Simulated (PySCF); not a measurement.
**C₄H₁₂ClFSi₂: density, localisation and related maps**

```tsv
atom	x (Å)	y (Å)	z (Å)
C	-2.9344	1.0335	-0.1415
C	-2.5780	-0.3110	-0.7722
Si	-1.0484	-1.1419	-0.0021
C	0.4585	0.0441	-0.1220
F	0.5653	0.4783	-1.4545
Si	2.1653	-0.6620	0.3815
C	3.4648	0.6588	-0.0816
Cl	5.0865	0.0512	0.3503
H	-2.1356	1.7544	-0.2969
H	-3.8418	1.4374	-0.5871
H	-3.0981	0.9284	0.9288
H	-2.4151	-0.1654	-1.8418
H	-3.4334	-0.9830	-0.6806
H	-0.7259	-2.3738	-0.7243
H	-1.2369	-1.4067	1.4287
H	0.2519	0.9576	0.4467
H	2.4554	-1.8774	-0.3756
H	2.1745	-0.8806	1.8275
H	3.3353	1.5982	0.4523
H	3.4848	0.8702	-1.1486
```

Geometry: GFN2-xTB.

All numbers below come from PBE0/pcSseg-1, SCF density, gas phase, non-relativistic in PySCF.

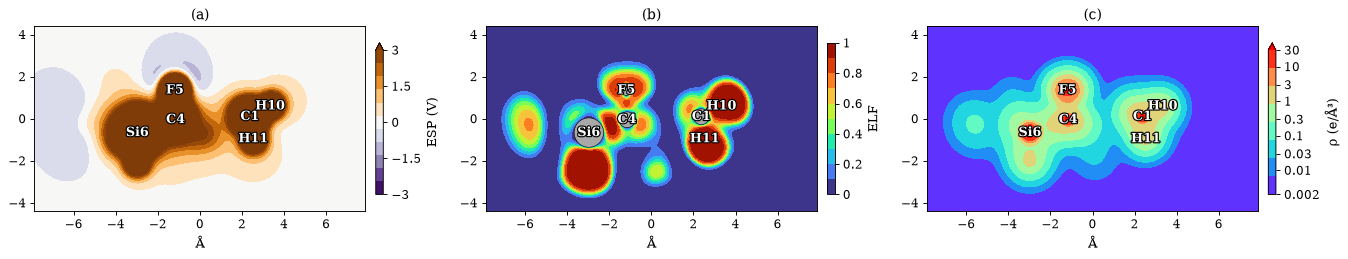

Figure 1. (a) molecular electrostatic potential; (b) electron localisation function; (c) electron density on the plane of atoms F5, C4 and Si6. Grey discs cover the atomic cores in the ELF map.

Read the bonding off the picture.

Answer. The plane passes through C, F, Si and H nuclei. C–F (1.41 Å): ρ is about 1.9 e/Å³ halfway, with its minimum of 1.5 e/Å³ about 0.5 Å from C; the ELF peaks at about 0.85 between the atoms, as expected for a shared but strongly polarised pair. C–Si (1.91 Å): ρ at the midpoint is about 0.92 e/Å³; the ELF peaks at about 0.95 between the atoms: a shared electron pair. C–H (1.09 Å): the density is about 2 e/Å³ at the midpoint; the ELF climbs to about 1 towards the hydrogen, as it does in any bond to H; an ordinary covalent bond to hydrogen. In this plane, outside the dense part of the molecule, the potential is most negative (−1.0 V) near F5.

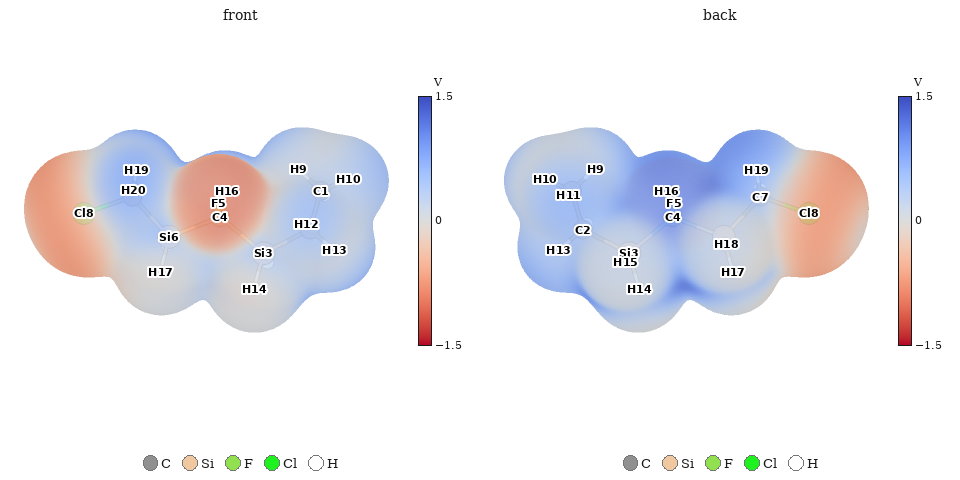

Figure 2. The electrostatic potential painted on the density surface at 0.001 e/bohr³, seen from the front and from behind; red is negative and blue positive.

Which sites attract a positive test charge, and which a negative one?

Answer. A positive charge is drawn to the negative regions and a negative charge to the positive ones. The most negative region (about −0.8 V) lies over F5, the most positive (about +1.0 V) over Si3, Si6 and H16.

How polar is the molecule by this calculation?

Answer. Its dipole moment is 2.83 D.

Timing: the PBE0/pcSseg-1 NMR shielding run behind this (20 atoms in its input) took 3 min of wall time on one thread of Intel Xeon at 2.5 GHz, with a peak memory of 1 GiB. The host was shared, so the time is rough.
